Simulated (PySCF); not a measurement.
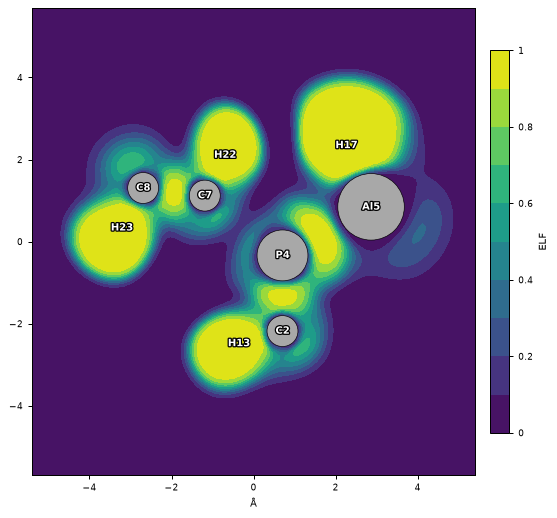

C7H18AlP. ELF on the plane of atoms C2, P4 and Al5. Grey discs cover the atomic cores.

Geometry: PBE0-D3(BJ)/def2-SVP.

Method: PBE0/pcSseg-1, SCF density, gas phase, non-relativistic in PySCF.

```xyz
27

C    -2.3562   -0.5024    1.3154
C    -1.5866   -0.6762    0.0103
C    -2.4459   -0.4090   -1.2208
P    -0.1293    0.4540    0.0020
Al   -0.5150    2.8841    0.0805
C     1.1212   -0.1435   -1.2229
C     2.1812   -0.1485   -0.0921
C     3.2477   -1.2210   -0.1641
C     1.1950   -0.2247    1.1013
H    -3.2193   -1.1861    1.3408
H    -2.7338    0.5268    1.4193
H    -1.7305   -0.7201    2.1949
H    -1.1769   -1.7013   -0.0421
H    -3.3075   -1.0949   -1.2378
H    -1.8831   -0.5544   -2.1558
H    -2.8316    0.6225   -1.2195
H     1.0343    3.3245    0.0727
H    -1.3192    3.0182    1.4669
H    -1.3444    3.0862   -1.2835
H     1.3215    0.4914   -2.0965
H     0.8755   -1.1641   -1.5606
H     2.6577    0.8456   -0.0723
H     2.7963   -2.2263   -0.1860
H     3.9196   -1.1713    0.7070
H     3.8628   -1.1072   -1.0703
H     1.4515    0.3486    2.0024
H     0.9689   -1.2668    1.3824
```

**Describe what can be read from this map.**

The plane passes through C, P, Al and H nuclei.
C–C (1.51 Å): the ELF peaks at about 0.95 between the atoms (a covalent bond).
C–P (1.84 Å): the ELF peaks at about 0.95 between the atoms; a covalent bond.
Al–P (2.46 Å): the ELF peaks at about 1 between the atoms; localised, covalent bonding.
C–H (1.11 Å): the ELF climbs to about 1 towards the hydrogen, as it does in any bond to H (a covalent bond by its length).
Al–H (1.61 Å): the ELF climbs to about 1 towards the hydrogen.

Timing: the PBE0/pcSseg-1 NMR shielding run behind this (27 atoms in its input) took 85 s of wall time on one thread of Arm Neoverse V1, with a peak memory of 1.2 GiB. The host was shared, so the time is rough.
